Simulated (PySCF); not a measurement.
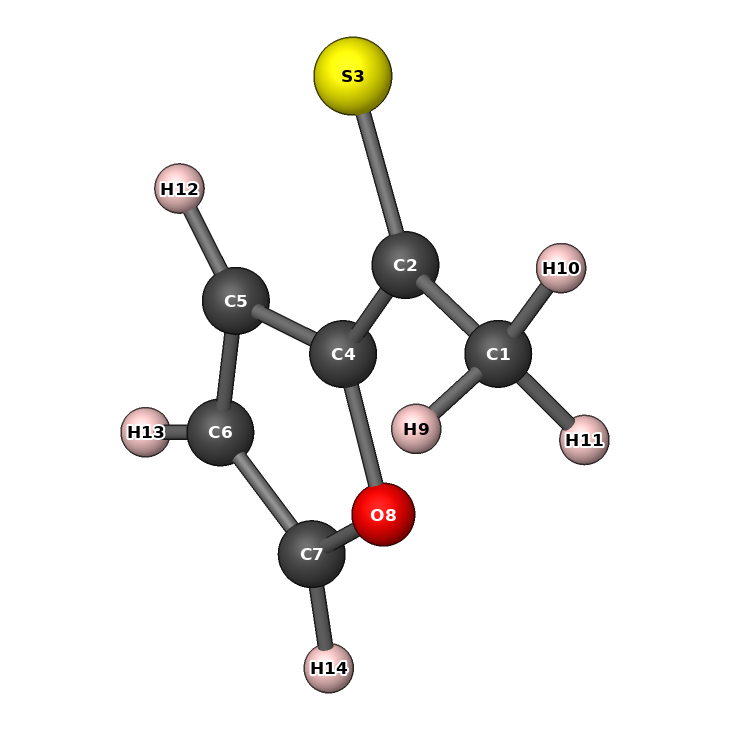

The questions are on isotropic NMR shieldings of the H atoms. Geometry: a frame of a GFN2-xTB molecular-dynamics simulation, not a minimum. Level of theory: GIAO PBE0/pcSseg-1 NMR shielding, non-relativistic, gas phase (PySCF 2.14.0).

**Which H atom is the most shielded (lowest chemical shift)?**

H9 (29.35 ppm).

**Which H atom is the least shielded (highest chemical shift)?**

H12 (23.47 ppm).

**How wide is the range of H shifts?**

5.88 ppm.

List the isotropic NMR shieldings of the H atoms.

```csv
atom,σ (ppm)
H9,29.35
H10,28.19
H11,27.44
H12,23.47
H13,25.52
H14,23.94
```

The PBE0/pcSseg-1 NMR shielding run behind this (14 atoms in its input) took 60 s of wall time on one thread (processor not recorded).
